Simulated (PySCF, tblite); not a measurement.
# C4H9PSe: geometry, infrared bands and NMR shifts

Aim: predict the infrared bands and NMR shifts of C4H9PSe (`C=C[P@H](=[Se])CC`).

Programs: tblite 0.8.0 and PySCF 2.14.0, with density-fitted response routines of our own. Each step states its level of theory. These are calculated values for one molecule in the gas phase, unless marked as measured. Atoms count from 0, in the outputs and in this text.

## 1. Starting geometry

15 atoms, charge 0, multiplicity 1; geometry from: force field or distance geometry start.

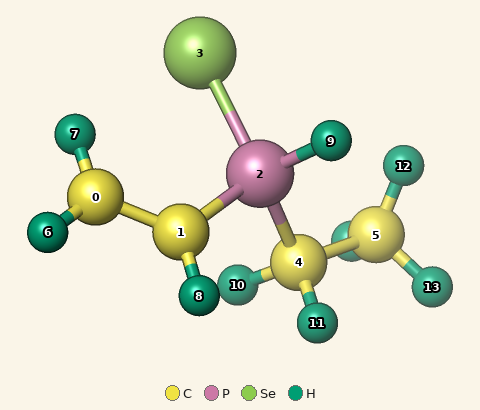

The starting geometry (carbon yellow, phosphorus pink, selenium green, hydrogen teal), atoms numbered; sticks join atoms by distance.

## 2. Geometry optimisation with GFN2-xTB

Job settings and geometry (Å):

```
{"job": {"kind": "relax", "xc": "GFN2-xTB", "basis": "xTB"}, "charge": 0, "multiplicity": 1}
C      2.835100    -0.094700    -0.148000
C      1.643400    -0.233000    -0.772700
P      0.230700     0.693400    -0.160100
Se     0.787700     1.923600     1.470000
C     -1.058200    -0.571200     0.109400
C     -2.410700    -0.026900     0.429100
H      3.688400    -0.657700    -0.518700
H      2.945200     0.572400     0.697700
H      1.562600    -0.920700    -1.618900
H     -0.121100     1.603500    -1.154300
H     -0.682700    -1.249500     0.892300
H     -1.059400    -1.186000    -0.842900
H     -2.508800     1.059800     0.437400
H     -3.153400    -0.479800    -0.276900
H     -2.703200    -0.425300     1.434500
```

The run is started by

```sh
$ OMP_NUM_THREADS=1 python probes_run.py task.json out
```

The driver reads the jobs from task.json and runs them one after another.

Standard output:

```text
step      E/eV     max force
  0    -512.15111    2.195
  1    -512.30738    1.157
  2    -512.34437    0.568
  3    -512.37419    0.527
  4    -512.42292    0.385
  5    -512.43556    0.334
  6    -512.45266    0.247
  7    -512.46089    0.284
  8    -512.46965    0.257
  9    -512.47524    0.183
 10    -512.48008    0.160
 11    -512.48408    0.170
 12    -512.48774    0.144
 13    -512.49095    0.163
 14    -512.49393    0.157
 15    -512.49670    0.184
 16    -512.49917    0.136
 17    -512.50107    0.103
 18    -512.50247    0.099
 19    -512.50367    0.102
 20    -512.50495    0.094
 21    -512.50621    0.087
 22    -512.50717    0.092
 23    -512.50779    0.067
 24    -512.50827    0.058
 25    -512.50871    0.061
 26    -512.50906    0.048
 27    -512.50933    0.039
 28    -512.50961    0.049
 29    -512.51001    0.064
 30    -512.51057    0.063
 31    -512.51126    0.070
 32    -512.51200    0.071
 33    -512.51282    0.093
 34    -512.51376    0.119
 35    -512.51472    0.099
 36    -512.51542    0.060
 37    -512.51577    0.041
 38    -512.51596    0.038
 39    -512.51614    0.043
 40    -512.51635    0.040
 41    -512.51655    0.043
 42    -512.51673    0.039
 43    -512.51690    0.043
 44    -512.51716    0.050
 45    -512.51766    0.075
 46    -512.51880    0.107
 47    -512.52048    0.167
 48    -512.52304    0.175
 49    -512.52933    0.280
 50    -512.53803    0.417
 51    -512.53976    0.492
 52    -512.55198    0.194
 53    -512.55945    0.458
 54    -512.56660    0.291
 55    -512.57362    0.289
 56    -512.57841    0.231
 57    -512.58519    0.352
 58    -512.59095    0.312
 59    -512.59773    0.202
 60    -512.60182    0.115
 61    -512.60380    0.126
 62    -512.60541    0.104
 63    -512.60769    0.086
 64    -512.60960    0.071
 65    -512.61022    0.049
 66    -512.61058    0.068
 67    -512.61093    0.032
 68    -512.61116    0.029
 69    -512.61124    0.024
 70    -512.61131    0.023
 71    -512.61139    0.020
 72    -512.61148    0.024
 73    -512.61156    0.022
 74    -512.61163    0.019
 75    -512.61169    0.022
 76    -512.61175    0.021
 77    -512.61181    0.017
 78    -512.61187    0.016
 79    -512.61193    0.016
 80    -512.61199    0.020
 81    -512.61204    0.020
 82    -512.61208    0.018
 83    -512.61213    0.020
 84    -512.61218    0.017
 85    -512.61223    0.018
 86    -512.61229    0.018
 87    -512.61233    0.013
 88    -512.61237    0.014
 89    -512.61241    0.016
 90    -512.61246    0.019
 91    -512.61252    0.021
 92    -512.61261    0.025
 93    -512.61275    0.032
 94    -512.61296    0.042
 95    -512.61321    0.046
 96    -512.61344    0.036
 97    -512.61357    0.023
 98    -512.61362    0.018
 99    -512.61367    0.019
100    -512.61372    0.022
101    -512.61377    0.020
102    -512.61382    0.014
103    -512.61384    0.012
104    -512.61387    0.010
```

Relaxation path: (not every step is listed)

```
step  energy from step 0 (eV)  largest force (eV/Å)
   0                   0.0000                2.1945
   1                  -0.1563                1.1566
   2                  -0.1933                0.5680
   3                  -0.2231                0.5271
   4                  -0.2718                0.3855
   5                  -0.2844                0.3342
   6                  -0.3016                0.2466
   7                  -0.3098                0.2843
   8                  -0.3185                0.2573
  17                  -0.3500                0.1027
  26                  -0.3579                0.0475
  35                  -0.3636                0.0989
  44                  -0.3660                0.0497
  53                  -0.4083                0.4583
  62                  -0.4543                0.1038
  71                  -0.4603                0.0204
  80                  -0.4609                0.0197
  89                  -0.4613                0.0159
  98                  -0.4625                0.0177
  99                  -0.4626                0.0194
 100                  -0.4626                0.0216
 101                  -0.4627                0.0205
 102                  -0.4627                0.0139
 103                  -0.4627                0.0122
 104                  -0.4628                0.0097
```

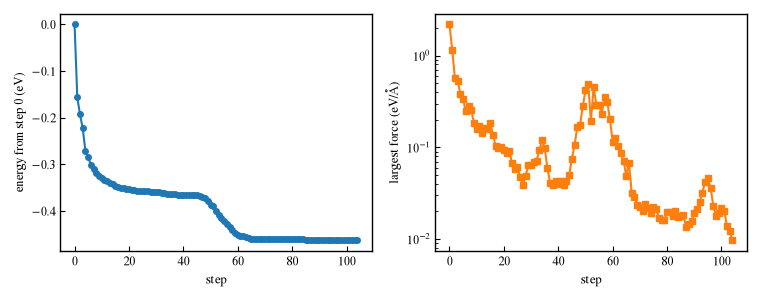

Energy and largest force along the relaxation.

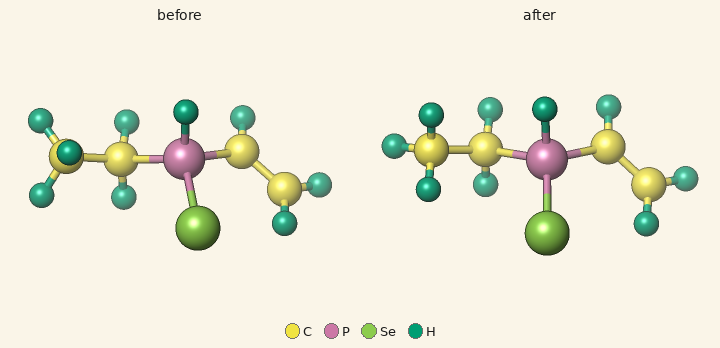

Before and after, at one scale.

Close pairs (by a distance rule), those that changed most:

| bond | before (Å) | after (Å) | change (Å) |
| --- | --- | --- | --- |
| C4–H11 | 1.134 | 1.093 | -0.040 |
| P2–Se3 | 2.117 | 2.077 | -0.040 |
| C5–H13 | 1.120 | 1.088 | -0.032 |
| C5–H14 | 1.120 | 1.089 | -0.031 |
| C0–C1 | 1.353 | 1.322 | -0.031 |
| C4–C5 | 1.493 | 1.521 | +0.029 |
| P2–C4 | 1.826 | 1.843 | +0.018 |
| C1–P2 | 1.797 | 1.812 | +0.015 |

The next job starts from the end point, and lists it.

## 3. Infrared spectrum with GFN2-xTB

Job settings and geometry (Å):

```
{"job": {"kind": "ir", "xc": "GFN2-xTB", "basis": "xTB"}, "charge": 0, "multiplicity": 1}
C      2.863728    -0.135507    -0.137998
C      1.697515    -0.135270    -0.760727
P      0.252283     0.667110    -0.017567
Se     0.554260     1.674868     1.773284
C     -1.055742    -0.631467    -0.002242
C     -2.383876    -0.008385     0.400830
H      3.742747    -0.606044    -0.547025
H      2.968731     0.352623     0.820438
H      1.544305    -0.606456    -1.723384
H     -0.193760     1.467095    -1.077538
H     -0.745254    -1.386796     0.726619
H     -1.111758    -1.098029    -0.989241
H     -2.688351     0.745550    -0.324210
H     -3.162551    -0.765602     0.464202
H     -2.286690     0.474299     1.372646
```

Standard output:

```text
mode    cm-1     km/mol
  1      61.5      0.12
  2      80.5      0.49
  3     132.1      1.71
  4     140.3      0.64
  5     179.7      1.26
  6     231.7      0.29
  7     289.6      2.33
  8     377.2      2.33
  9     466.9      4.37
 10     517.3      8.89
 11     699.3     14.33
 12     707.2     45.54
 13     717.9     54.45
 14     827.5    262.80
 15     838.0     86.94
 16     905.1      7.74
 17     967.3      0.16
 18     993.9     94.74
 19     998.9     29.28
 20    1009.1     28.11
 21    1067.7     16.38
 22    1205.9      1.23
 23    1215.7     13.74
 24    1240.2      1.27
 25    1373.5     14.39
 26    1404.8      6.56
 27    1425.3      2.45
 28    1485.8      5.14
 29    1487.2      7.59
 30    1653.8      4.20
 31    2188.9    238.71
 32    2937.2     13.59
 33    2943.7     13.97
 34    3015.5     21.49
 35    3020.4     12.90
 36    3028.8     21.14
 37    3031.2     24.80
 38    3066.1      2.20
 39    3112.8     20.52
```

Which atoms move in the most intense modes:

```csv
cm⁻¹,km/mol,atoms
707,45.5,"P2 26 %, C4 25 %, H9 16 %"
718,54.5,"P2 22 %, H10 21 %, C4 17 %, H9 15 %"
828,262.8,"H9 68 %, P2 12 %"
838,86.9,"H9 53 %, H12 11 %"
994,94.7,"H11 27 %, H8 10 %"
999,29.3,"H7 51 %, H8 35 %"
1009,28.1,"H10 31 %, H13 25 %, C5 13 %"
2189,238.7,H9 97 %
```

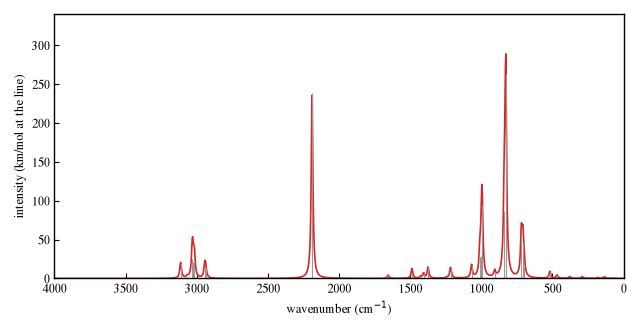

The infrared spectrum from these modes, unscaled. Lines are broadened to a width of 14 cm⁻¹ (Lorentzian).

## 4. Shielding tensors: PBE0/pcSseg-1

Settings changed since step 3:

```diff
@@ -1,2 +1,2 @@
-{"job": {"kind": "ir", "xc": "GFN2-xTB", "basis": "xTB"}, "charge": 0, "multiplicity": 1}
+{"job": {"kind": "nmr", "xc": "PBE0", "basis": "pcSseg-1"}, "charge": 0, "multiplicity": 1}
 C      2.863728    -0.135507    -0.137998
```

Level: GIAO PBE0/pcSseg-1 NMR shielding, non-relativistic, gas phase.

Standard output:

```text
coarse grid: 56712 points
cycle   1  E = -2899.7886480925  dE = -3.480e-01  |g| = 7.329e-01  |ddm| = 3.623e+00
cycle   2  E = -2899.7697593985  dE =  1.889e-02  |g| = 5.443e-01  |ddm| = 1.442e+00
cycle   3  E = -2899.8282943008  dE = -5.853e-02  |g| = 2.691e-01  |ddm| = 1.148e+00
cycle   4  E = -2899.8475083499  dE = -1.921e-02  |g| = 6.419e-02  |ddm| = 3.928e-01
cycle   5  E = -2899.8483527852  dE = -8.444e-04  |g| = 2.022e-02  |ddm| = 6.699e-02
cycle   6  E = -2899.8484495407  dE = -9.676e-05  |g| = 3.345e-03  |ddm| = 1.821e-02
cycle   7  E = -2899.8484516786  dE = -2.138e-06  |g| = 1.362e-03  |ddm| = 5.617e-03
final grid: 118184 points
cycle   8  E = -2899.8484842323  dE =  4.924e-07  |g| = 1.983e-03  |ddm| = 5.919e-03
cycle   9  E = -2899.8484828939  dE =  1.338e-06  |g| = 2.992e-03  |ddm| = 7.642e-03
cycle  10  E = -2899.8484853884  dE = -2.494e-06  |g| = 2.482e-04  |ddm| = 4.623e-03
cycle  11  E = -2899.8484854016  dE = -1.322e-08  |g| = 6.031e-05  |ddm| = 2.617e-04
cycle  12  E = -2899.8484854026  dE = -1.023e-09  |g| = 8.706e-06  |ddm| = 7.763e-05
cycle  13  E = -2899.8484854026  dE = -2.092e-11  |g| = 2.092e-06  |ddm| = 9.939e-06
converged SCF energy = -2899.8484854026

GIAO shielding tensors (ppm)
atom      isotropic    diamagn.    paramagn.     s11        s22        s33       span
  0 C       39.472     252.643    -213.172    -86.579     24.921    180.073    266.651
  1 C       49.547     264.849    -215.301    -62.917     55.318    156.241    219.157
  2 P      307.787     966.494    -658.706    197.029    274.978    451.354    254.325
  3 Se    2416.402    3001.990    -585.588   2219.238   2381.586   2648.383    429.144
  4 C      155.132     256.683    -101.551    142.513    148.937    173.946     31.433
  5 C      175.532     246.364     -70.832    168.280    171.941    186.375     18.095
  6 H       24.883      27.929      -3.046     22.331     24.458     27.860      5.529
  7 H       24.502      30.873      -6.371     20.290     21.792     31.423     11.133
  8 H       25.139      32.567      -7.428     23.552     23.637     28.229      4.677
  9 H       24.681      29.847      -5.166     20.266     20.769     33.007     12.741
 10 H       30.341      32.749      -2.408     26.382     29.190     35.452      9.070
 11 H       29.721      33.092      -3.372     24.341     28.651     36.170     11.829
 12 H       30.917      29.318       1.599     26.599     28.401     37.751     11.153
 13 H       30.268      27.787       2.481     25.206     27.092     38.505     13.299
 14 H       29.518      29.240       0.278     22.999     31.607     33.947     10.948
```

Wall time 19 s (1 thread of Intel Xeon 6975P-C, shared host); peak memory 0.75 GiB.

The references, computed at this level on geometries of the same kind, shield at (ppm): ¹H TMS 31.72, ¹³C TMS 186.9, ³¹P H3PO4 318.4, ⁷⁷Se Me2Se 1758. Their shielding less the atom's gives the shift. The references are single molecules in the gas phase, so shifts against H2O, NH3, PH3, H3PO4 or CFCl3 are not on the usual liquid scales and can be off by tens of ppm. Atoms listed in one row are averaged.

```
        atoms                                 environment  σ (ppm)  δ (ppm)
           C0                        terminal =CH2 carbon     39.5    147.5
           C1                                   alkene CH     49.5    137.4
           C4                         sp3 CH2 bonded to P    155.1     31.8
           C5                               methyl carbon    175.5     11.4
           H7          hydrogen on a terminal =CH2 carbon    24.50     7.22
           H9  hydrogen on a phosphorus bonded to 2 C, Se    24.68     7.04
           H6          hydrogen on a terminal =CH2 carbon    24.88     6.83
           H8                    hydrogen on an alkene CH    25.14     6.58
          H11          hydrogen on an sp3 CH2 bonded to P    29.72     2.00
H12, H13, H14                 hydrogen on a methyl carbon    30.23     1.48
          H10          hydrogen on an sp3 CH2 bonded to P    30.34     1.38
           P2             phosphorus bonded to 2 C, Se, H    307.8     10.6
          Se3                        selenium bonded to P     2416     -658
```

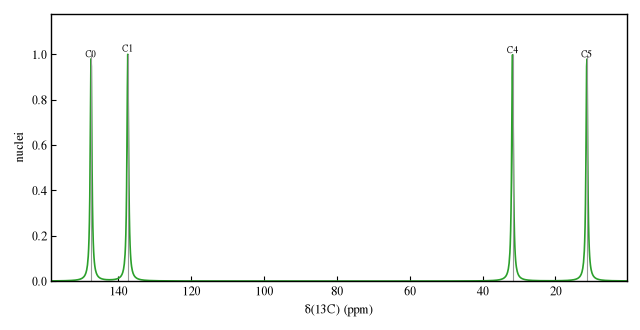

¹³C lines at the computed shifts, without couplings. Lines are broadened to a width of 0.54 ppm (Lorentzian).

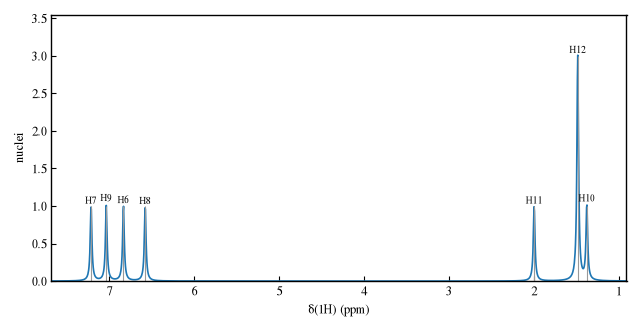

¹H lines at the computed shifts, without couplings. Lines are broadened to a width of 0.02 ppm (Lorentzian).

Charges from the same density, by scheme (e):

```csv
atoms,Mulliken,IAO,Hirshfeld,ESP fit
C0,-0.09,-0.25,-0.07,-0.29
C1,-0.45,-0.40,-0.10,-0.10
P2,0.51,0.89,0.30,-0.08
Se3,-0.46,-0.56,-0.29,-0.28
C4,-0.46,-0.47,-0.10,0.03
C5,-0.27,-0.42,-0.12,-0.33
```

Hirshfeld charges:

C0 -0.07; C1 -0.10; P2 0.30; Se3 -0.29; C4 -0.10; C5 -0.12; H6 0.06; H7 0.04; H8 0.05; H9 0.00; H10 0.05; H11 0.05; H12 0.04; H13 0.05; H14 0.03

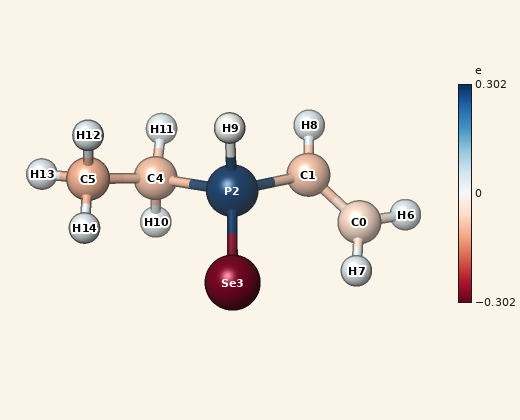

Hirshfeld charges, as colours on the atoms.

Mayer bond orders: C0–C1 1.97, C1–P2 0.90, P2–Se3 1.55, P2–C4 0.91, C4–C5 1.05.

## 5. Outcome

| quantity | value |
| --- | --- |
| strongest single infrared mode (GFN2-xTB) | 828 cm⁻¹, 263 km/mol |
| zero-point energy (GFN2-xTB) | 73.0 kcal/mol |
| ¹³C shifts against TMS (PBE0/pcSseg-1) | 147.5, 137.4, 31.8, 11.4 ppm |
| ¹H shifts against TMS (PBE0/pcSseg-1, means over atoms taken as alike) | 7.22, 7.04, 6.83, 6.58, 2.00, 1.48, 1.38 ppm |
| ³¹P shifts against H3PO4 (PBE0/pcSseg-1) | 10.6 ppm |
| ⁷⁷Se shifts against Me2Se (PBE0/pcSseg-1) | -658 ppm |

What this shows: The optimisation took 104 steps and gained 0.463 eV; among the close pairs (by a distance rule), C4–H11 changed most, from 1.134 to 1.093 Å. No mode is imaginary among the 39: a minimum at this level. The strongest single mode, at 828 cm⁻¹, moves mainly H9. GFN2-xTB is a fitted tight-binding method: band positions and strengths are rough. Its intensities can rank the bands wrongly. C0 (terminal =CH2 carbon) lies farthest downfield among carbon, at 147.5 ppm; the olefinic region. At PBE0/pcSseg-1: The widest tensor belongs to Se3: span 429 ppm, with a paramagnetic part of -586 ppm. Spin-orbit coupling is left out, which matters for shieldings and couplings at and beside the heavy atoms.
